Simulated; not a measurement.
# Sn on Mg(0001), bridge start, 2x2 cell: photoemission fingerprints

Wanted: core-level shifts and unfolded surface bands for Sn on Mg(0001), bridge start, 2x2 cell.

Method: DFT, PBE, plane-wave PAW, default files, scalar-relativistic, in the first sound run; inputs show where later runs differ.

### Step 1. Set-up

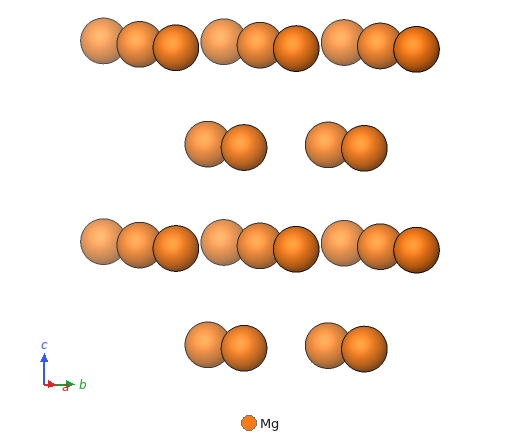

The cell as given, from the side, with the c axis up (magnesium orange). 2×2×1 cells are drawn. Some periodic images of atoms are drawn too.

The cell holds 4 atoms: 4 Mg. Cell: a = 3.190 Å, b = 3.190 Å, c = 22.785 Å, α = 90.0°, β = 90.0°, γ = 60.0°. It derives from Mg. Vacuum lies along c.

### Step 2. The clean face

The clean face is the reference for what the added atoms change.

Input file input.yaml:

```yaml
crystal:
  lattice:
    - [3.19, 0.0, 0.0]
    - [1.595, 2.7626210381, 0.0]
    - [0.0, 0.0, 22.785]
  atoms:
    - { symbol: Mg, position: [0.0, 0.0, 0.670836076] }
    - { symbol: Mg, position: [0.666666667, 0.666666667, 0.556945359] }
    - { symbol: Mg, position: [0.0, 0.0, 0.443054641] }
    - { symbol: Mg, position: [0.666666667, 0.666666667, 0.329163924] }
kpoints:
  mp_grid: { grid: [18, 18, 1] }
scf:
  occupations: { method: fermi_dirac, width: 0.05 }
  n_extra_bands: 12
hamiltonian:
  xc: pbe
  pseudopotentials: { kind: paw }
output:
  forces: true
  write_potential: true
  volumetric_format: []
  dos:
    projected: true
    de: 0.05
    e_range: [-30, 12]
    method: { smearing: { sigma: 0.1, scheme: gaussian } }
efield:
  axis: 3
  dipole_correction: true
relax:
  f_tol: 0.03
  max_steps: 50
  constraints: [{ sites: [2, 3] }]
```

Run with:

```console
$ dft run input.yaml --threads 8 --pin off --max-ram 20480MiB --backend cpu --events-out ev --progress --plain --runs-dir out
```

Numbers of over 12 decimals in the logs are rounded to 6 here.

The log of the run:

```text
scf.n_extra_bands = 12 over 20 filled bands (N_el = 40.0): the run solves 32 bands
Engine: dft, aarch64-unknown-linux-gnu
Pseudopotentials: kind: paw
Pseudopotential: Mg, paw, valence charge 10, recommended cutoff 420 eV (normal), Mg.paw
Functional definition: PBE
  parameter kappa = 0.804
  parameter beta = 0.066725
  exchange = pbe_x(kappa = kappa, mu = beta*pi^2/3)
  correlation = pbe_c(beta = beta)
Crystal: 4 atoms, lattice volume = 200.799 Å³
Basis set: ecut = 420 eV, 3977 PW (Γ), exchange–correlation on 48×48×320 points (8 copies of the dense FFT grid, shifted against one another)
Bands: 32, of which v1, the nominal top of the filled ones, is band 20 counted from 1 (19 counted from 0)
Symmetry: 6 space group operations
k-points: 37 of 324 (time reversal used)
Non-local potential: Mg, projectors of the file, l = 0: 3, l = 1: 2, l = 2: 1
PAW form: soft (Blöchl's): semilocal exchange-correlation on the pseudo side does not see the compensation charge
PAW one-centre angular grid: Mg, 110 points (default); XC on 64 Gauss nodes
Initial density: superposition of atomic densities (neutral atoms: chi_scale 0, normalization atom), corrected by the library's trained network
Initial wavefunctions: pseudopotential atomic-orbital guess
Functional: x = pbe(κ = 0.804, μ = 0.219515), c = pbe(β = 0.066725)
SCF iter   1: F=—  HF=-7694.609255 eV  |F-HF|=—  |Δ(HF+E_count)|=         —  Δρ=7.13e-4  dr2=4.73e-3  ethr=1.77e-3  p=0.000 e·Å  D=2.50e-14 V/Å  ΔV_dip=-0.00 eV  dr2_dipole=4.46e-8  V_vac-E_F(+/−)=3.83/3.83 eV  ⟨swp⟩=6.4  Hψ=6165  notcnv=0  defer=62
efield: sawtooth ramp at fractional position 0.9500 (placed from the atoms, in the widest stretch of the axis that holds none; the zero of the levels goes with the place), width 0.1000; the density the first Hamiltonian is built on has a dipole p = 0.000 e·Å; the dipole correction subtracts the counter field D = 2.50e-14 V/Å, which shifts the + side's vacuum level by -0.00 eV against the − side's; the planar-averaged density in the ramp window peaks in size at 5.0e-5 e/Å³
preconditioner: auto → LDOS  [metal: Δε(μ)=0.086 eV  Ē_g=7.186 eV  σ=0.050 eV  W_gap=0.35  n_scr=14 (ndim 8)  ℏωp=7.4 eV  f_vac=0.481  D(μ)=1.95/eV (n_scr^D=8)  β→1.0]
SCF iter   2: F=—  HF=-7694.609484 eV  |F-HF|=—  |Δ(HF+E_count)|=   2.28e-4  Δρ=2.75e-4  dr2=3.71e-4  ethr=1.18e-5  p=-0.000 e·Å  D=-3.93e-6 V/Å  ΔV_dip=0.00 eV  dr2_dipole=2.84e-8  V_vac-E_F(+/−)=3.79/3.79 eV  ⟨swp⟩=2.0  Hψ=1850  notcnv=0  defer=164
SCF iter   3: F=—  HF=-7694.609467 eV  |F-HF|=—  |Δ(HF+E_count)|=   1.61e-5  Δρ=1.05e-4  dr2=5.28e-5  ethr=9.26e-7  p=0.000 e·Å  D=2.16e-7 V/Å  ΔV_dip=-0.00 eV  dr2_dipole=3.48e-9  V_vac-E_F(+/−)=3.77/3.77 eV  ⟨swp⟩=3.0  Hψ=1891  notcnv=0  defer=164
iter 4 did not close the SCF: its close was put off for the readings that it lacked (scf_convergence_deferred on its scf_iter line)
SCF iter   4: F=-7694.609465 eV  HF=-7694.609464 eV  |F-HF|=4.17e-7  |Δ(HF+E_count)|=   3.18e-6  Δρ=1.62e-5  dr2=1.03e-6  ethr=1.32e-7  p=0.000 e·Å  D=8.22e-7 V/Å  ΔV_dip=-0.00 eV  dr2_dipole=2.45e-10  V_vac-E_F(+/−)=3.76/3.76 eV  ⟨swp⟩=3.0  Hψ=1864  notcnv=0  defer=164
iter 5 did not close the SCF: its close was put off for the readings that it lacked (scf_convergence_deferred on its scf_iter line)
SCF iter   5: F=-7694.609465 eV  HF=-7694.609465 eV  |F-HF|=2.46e-8  |Δ(HF+E_count)|=   7.02e-7  Δρ=4.33e-6  dr2=6.75e-8  ethr=2.57e-9  p=0.000 e·Å  D=1.82e-7 V/Å  ΔV_dip=-0.00 eV  dr2_dipole=3.57e-12  V_vac-E_F(+/−)=3.76/3.76 eV  ⟨swp⟩=2.1  Hψ=1616  notcnv=0  defer=164
SCF iter   6: F=-7694.609465 eV  HF=-7694.609465 eV  |F-HF|=2.17e-9  |Δ(HF+E_count)|=  9.82e-11  Δρ=1.92e-6  dr2=4.50e-9  ethr=1.69e-10  p=-0.000 e·Å  D=-1.12e-8 V/Å  ΔV_dip=0.00 eV  dr2_dipole=1.85e-12  V_vac-E_F(+/−)=3.76/3.76 eV  ⟨swp⟩=11.4  Hψ=7279  notcnv=0
SCF 1 converged in 6 iterations: F = -7694.609465 eV  dr2 = 4.50e-9
  greatest PAW one-centre occupation: 1.000 electrons in one spin orbital (limit 2), on the Mg atom at site 1 (counted from 0), in its partial waves of l = 0
relax step   1: F+E_penalty+E_count = -7694.60946500 eV  Δ(F+E_penalty+E_count) = +0.000e0 eV  max|allowed force component| = 4.974e-2 eV/Å  Δτ_max = 0.0000 Å  (6 SCF iters, dr2 threshold 2.25e-5 eV, accepted)
Initial density: handed on by an earlier stage of this run
Initial wavefunctions: those handed on with the density
iter 1 solved again at ethr=6.86e-6 eV; its pass at ethr=3.10e-3 eV (dr2=2.74e-3 eV) is discarded
SCF iter   1: F=—  HF=-7694.610398 eV  |F-HF|=—  |Δ(HF+E_count)|=         —  Δρ=2.56e-4  dr2=9.58e-4  ethr=6.86e-6  p=0.000 e·Å  D=2.34e-7 V/Å  ΔV_dip=-0.00 eV  dr2_dipole=1.75e-5  V_vac-E_F(+/−)=3.76/3.76 eV  ⟨swp⟩=2.4  Hψ=3967  notcnv=0  defer=173
efield: sawtooth ramp at fractional position 0.9500 (handed on by an earlier solve), width 0.1000; the density the first Hamiltonian is built on has a dipole p = 0.000 e·Å; the dipole correction subtracts the counter field D = 2.34e-7 V/Å, which shifts the + side's vacuum level by -0.00 eV against the − side's; the planar-averaged density in the ramp window peaks in size at 6.9e-6 e/Å³
preconditioner: auto → LDOS  [metal: Δε(μ)=0.022 eV  Ē_g=7.142 eV  σ=0.050 eV  W_gap=0.11  n_scr=14 (ndim 8)  ℏωp=7.4 eV  f_vac=0.478  D(μ)=2.05/eV (n_scr^D=8)  β→1.0]
SCF iter   2: F=—  HF=-7694.610327 eV  |F-HF|=—  |Δ(HF+E_count)|=   7.11e-5  Δρ=9.33e-5  dr2=1.14e-4  ethr=2.39e-6  p=-0.000 e·Å  D=-1.40e-4 V/Å  ΔV_dip=0.00 eV  dr2_dipole=2.04e-5  V_vac-E_F(+/−)=3.76/3.76 eV  ⟨swp⟩=1.8  Hψ=1146  notcnv=0  defer=173
SCF iter   3: F=—  HF=-7694.610326 eV  |F-HF|=—  |Δ(HF+E_count)|=   1.20e-6  Δρ=2.59e-5  dr2=5.72e-6  ethr=2.86e-7  p=0.000 e·Å  D=5.43e-5 V/Å  ΔV_dip=-0.00 eV  dr2_dipole=2.21e-8  V_vac-E_F(+/−)=3.76/3.76 eV  ⟨swp⟩=2.0  Hψ=1203  notcnv=0  defer=173
SCF iter   4: F=—  HF=-7694.610326 eV  |F-HF|=—  |Δ(HF+E_count)|=   4.01e-7  Δρ=5.63e-6  dr2=2.48e-7  ethr=1.43e-8  p=0.000 e·Å  D=1.01e-4 V/Å  ΔV_dip=-0.00 eV  dr2_dipole=2.37e-9  V_vac-E_F(+/−)=3.76/3.76 eV  ⟨swp⟩=2.0  Hψ=1154  notcnv=0  defer=173
SCF iter   5: F=-7694.610326 eV  HF=-7694.610326 eV  |F-HF|=3.82e-9  |Δ(HF+E_count)|=   4.16e-8  Δρ=1.44e-6  dr2=7.47e-9  ethr=2.50e-10  p=0.000 e·Å  D=1.30e-4 V/Å  ΔV_dip=-0.00 eV  dr2_dipole=9.57e-10  V_vac-E_F(+/−)=3.76/3.76 eV  ⟨swp⟩=13.9  Hψ=7284  notcnv=0
SCF 2 converged in 5 iterations: F = -7694.610326 eV  dr2 = 7.47e-9
  greatest PAW one-centre occupation: 1.000 electrons in one spin orbital (limit 2), on the Mg atom at site 2 (counted from 0), in its partial waves of l = 0
relax step   2: F+E_penalty+E_count = -7694.61032568 eV  Δ(F+E_penalty+E_count) = -8.607e-4 eV  max|allowed force component| = 1.373e-2 eV/Å  Δτ_max = 0.0300 Å  (5 SCF iters, accepted)
NSCF: frozen V_eff on 37 k-points
the band table was solved once a step of the walk had ended and its energy, with any forces and stress, was formed, with the checks that follow a solve (6766 applications of the Hamiltonian). They found nothing against the state; the energy, forces and stress were not computed again (output.eigenvalues in the input reference)
WARN: The output density's exchange-correlation potential varies sharply where the density is thin. Do not read a vacuum level from v_tot or v_xc, or from such a field of the output density. On a cell that repeats whose density bears no net charge and no dipole along the vacuum's axis use v_es (v_loc + v_h of the components); under efield.dipole_correction with no amplitude use v_es + v_field, which holds any externa [...]
SCF converged after 5 iterations
Free energy (F): -7694.610326 eV
Harris-Foulkes:  -7694.610326 eV  (|F-HF|=3.82e-9)
Internal energy: -7694.593863 eV  (E = F + TS)
E sigma→0 (E₀):  -7694.602094 eV
Entropy (-TS):   -0.016463 eV (-4.116 meV/atom)
Fermi energy:    0.592899 eV
Dipole field:    D = 0.000172 V/Å  (p = 0.000190 e·Å, saw-weighted, corrected)
Work function:   Φ+ = 3.7569 eV   Φ− = 3.7608 eV
Levels:          The Fermi level and band energies are counted from a zero that moves with the ramp; work functions are not
--- Per-component energies (eV) ---
  E_band       = -1631.482532
  E_kinetic    = 297.877345
  E_local      = -25631.497571  (includes V_loc(G=0)·N_el)
  E_nonlocal   = 383.031332
  E_hartree    = 11788.987731
  E_xc         = -112.358809
  E_vxc        = -144.879235  (∫ρ·V_xc dr)
  E_paw        = -1170.506755  (= ΣΔE_a)
  E_vpaw       = -113.982695  (= ΣTr[D̂ρ^β])
  E_aug_tail   = -0.000014  (compensation charges beyond the density's cutoff)
  E_efield     = 0.000000  (sawtooth field / dipole correction)
  E_vefield    = -0.000057  (∫n·V_field dr)
  E_ewald      = 6749.872877
  E_smearing   = -0.016463  (= −TS)
  E_closure    = -0.000000  (closes the sum)
  Σ components = -7694.610326   (vs F -7694.610326, Δ=0.00e0)
--- Forces (eV/Å), atoms counted from 1 ---
  atom   1  Mg     0.00000000    -0.00000000     0.01373073
  atom   2  Mg    -0.00000000     0.00000000    -0.01101555
  atom   3  Mg     0.00000000    -0.00000000     0.04485270
  atom   4  Mg    -0.00000000     0.00000000    -0.04757125
  max |Σ_I F_I| component: 3.38e-6 eV/Å
--- Band table (eV; the first three rows and the last of 37) ---
  k-point 0: bands = [... 16 lower, -6.0067, -5.2160, -3.9274, -2.1723, -0.4125, 1.7848, 3.3578, 4.3668, ... 8 higher]
  k-point 1: bands = [... 16 lower, -5.9456, -5.1553, -3.8673, -2.1125, -0.3558, 1.8422, 3.4164, 4.4257, ... 8 higher]
  k-point 2: bands = [... 16 lower, -5.7626, -4.9735, -3.6872, -1.9334, -0.1855, 2.0136, 3.5914, 4.6018, ... 8 higher]
  k-point 36: bands = [... 16 lower, 0.2973, 0.3234, 0.3321, 1.0002, 1.0056, 1.0143, 2.1722, 2.8225, ... 8 higher]
--- Relaxed structure (2 steps of the walk, 2 accepted, 0 SCFs on fresh bases) ---
  F+E_penalty+E_count = -7694.61032568 eV   max|allowed force component| = 1.373e-2 eV/Å
  atoms:
    - { symbol: Mg, position: [0, 0.0, 0.672154] }
    - { symbol: Mg, position: [0.666667, 0.666667, 0.557087] }
    - { symbol: Mg, position: [0.0, 0.0, 0.443054641] }
    - { symbol: Mg, position: [0.666667, 0.666667, 0.329163924] }
```

Run time: 3.5 s. Hardware: 8 threads of Arm Neoverse V2, shared host; peak memory 0.7 GiB.

The steps of the relaxation:

```
step  energy less that of the first step (eV)  largest force component (eV/Å)
   1                                   0.0000                          0.0497
   2                                  -0.0009                          0.0137
```

The run keeps the 6 symmetry operations that it works with, so distortions that break them were not tested.

The atoms that moved most (Å):

```
atom     dx     dy     dz  length
 Mg1  0.000  0.000  0.030   0.030
```

Numbers from this step:

```
free energy                                    : -7694.6103 eV
energy at zero smearing                        : -7694.6021 eV
smearing term TS                               : 0.01646 eV
Fermi energy                                   : 0.5929 eV
symmetry operations                            : 6
zero of energy                                 : Fermi level
share of occupied states in no projected shell : 0.2667 of the occupied states in the window
DOS at the Fermi level                         : 2.031 states/eV/cell
work function, upper face                      : 3.757 eV
work function, lower face                      : 3.760 eV
```

This run's widths, added to any smearing of the DOS itself: Gaussian 0.45 eV, Lorentzian 0.2 eV. Intensity against binding energy, zero at the Fermi level; values in % of the maximum within 13 eV:

| binding energy (eV) | 21.2 eV | 100 eV | 1253.6 eV | 1486.7 eV | 5950 eV |
| --- | --- | --- | --- | --- | --- |
| -1 | 1.99 | 2.52 | 1.94 | 1.92 | 1.87 |
| 0 | 27.9 | 42.9 | 26.5 | 26.1 | 24.6 |
| 1 | 75.8 | 92.0 | 74.5 | 74.1 | 72.5 |
| 2 | 97.0 | 97.9 | 97.0 | 97.0 | 96.9 |
| 3 | 86.9 | 84.6 | 86.6 | 86.6 | 86.7 |
| 4 | 81.0 | 77.2 | 80.8 | 80.9 | 81.1 |
| 5 | 54.1 | 47.0 | 56.8 | 57.1 | 58.4 |
| 6 | 29.3 | 22.5 | 32.8 | 33.2 | 34.7 |
| 7 | 3.47 | 2.72 | 3.88 | 3.92 | 4.10 |
| 8 | 0.929 | 0.833 | 0.978 | 0.983 | 1.00 |

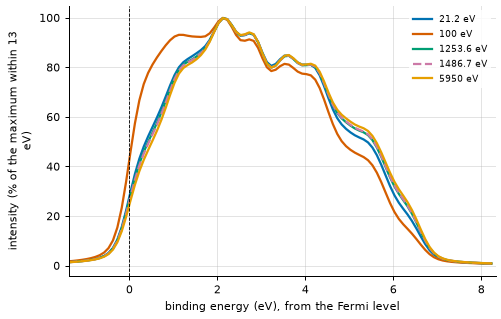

Intensity, plotted against binding energy.

The planar mean, electrostatic potential oscillates, so the rows of the table below give means over windows of 2.5 Å about each position, cut where the curve ends. Its maxima inside the range that stand out by 2 % of the span (Å: eV): 8.8: 0.937, 11.4: 0.989, 14.0: 1.01. Its minima: 7.5: -11.8, 10.1: -11.8, 12.7: -11.8, 15.4: -11.8.

From the Fermi level. The planar mean, electrostatic potential by z; means over each step:

```csv
z (Å),"planar mean, electrostatic potential (eV)"
0.0,3.76
2.5,3.76
5.0,3.35
7.5,-4.32
10.0,-4.30
12.5,-4.28
15.0,-4.31
17.5,2.98
20.0,3.75
22.5,3.76
```

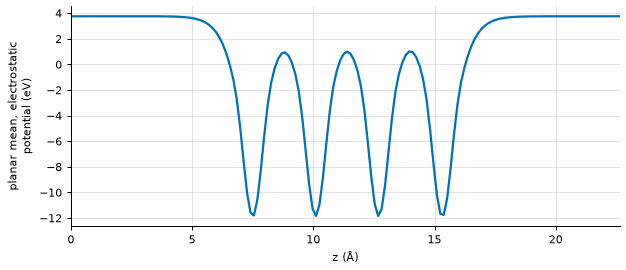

Planar mean, electrostatic potential against z.

Recipe: projected DOS times atomic cross section and asymmetry factor (linear light, 0° from the polarisation), occupied states only, Fermi edge at 77 K, a Lorentzian width of 0.2 eV growing by 0 eV per eV of binding energy, and a resolution of 0.45 eV. Each atom is damped by exp[−depth/(λ cos θ)], θ = 75° from the normal, λ from the universal curve. Curves are cut 10 eV under the photon energy, above any shell that the free atom's threshold puts out of reach, or at the lower edge of the window: 8.3 eV at 21.2 eV, 8.3 eV at 100 eV, 8.3 eV at 1253.6 eV, 8.3 eV at 1486.7 eV and 8.3 eV at 5950 eV. Matrix elements of the solid and inelastic losses aren't modelled, nor non-dipole terms, which matter above 3 keV.

Share of each shell in the spectrum's area (%), by photon energy:

```
 shell  21.2 eV  100 eV  1253.6 eV  1486.7 eV  5950 eV
 Mg 3s     96.8    85.3       98.1       98.4     99.7
Mg 3p*      3.2    14.7        1.9        1.6      0.3
```

Cross sections used, in Mb an electron:

```
 shell  21.2 eV  100 eV  1253.6 eV  1486.7 eV  5950 eV
 Mg 3s     0.12   0.029     2.7e-4     1.8e-4   4.8e-6
Mg 3p*    0.039   0.016     2.2e-5     1.3e-5   9.1e-8
```

At the Fermi level the DOS is 2.03 states/eV a cell.

(Continued in part 2 of 5.)

[Logs are printed without paths, hosts, clocks, repeated set-up lines and the standing remarks that a program may print on its own settings, such as how far it seeks lower states.]

[Hosts, paths, dates, database ids (printed as entryN), source tags and the programs' standing remarks are cut or masked in the printed files.]

[Maps of the electrostatic potential energy from the program leave out the sawtooth potential of an applied field or a dipole correction, so their vacuum need not be flat; work functions include it.]
